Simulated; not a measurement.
# Layer-resolved density of states of Se/Ir(111)

The density of states of Se/Ir(111), projected onto the atoms of each layer (PBE, 6 × 6 k-points in the plane). Symbols along the top name the layers, the dashed line is the Fermi level. The brightest or darkest 1 % of values share one colour.

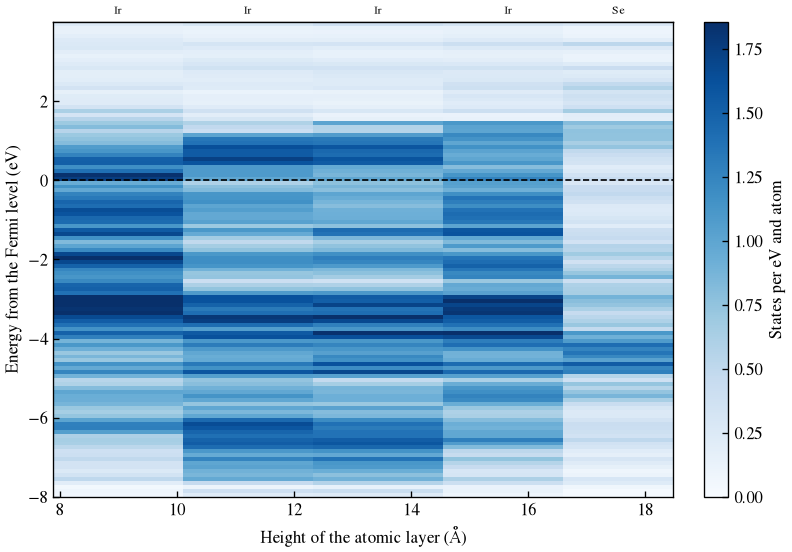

Within 1 eV of the Fermi level the Ir layer at 9.0 Å has the most states, 1.34 per eV and atom, and the Se layer at 17.5 Å (one atom a cell, where full layers have four) the fewest, 0.39. There is one Se atom to 25.5 Å² of surface. Se sits on the upper face alone, in fcc hollows; whether it would rather sit elsewhere isn't told here. The lower face is bare. Spin–orbit coupling is left out.

Values given without a source come from calculations.

Measured cost: 2.2 min on 4 threads of Arm Neoverse V1, shared host (relaxation of atoms and DOS, PBE, Ir16Se, 17 atoms, k-mesh 6×6×1, cutoff 420 eV).
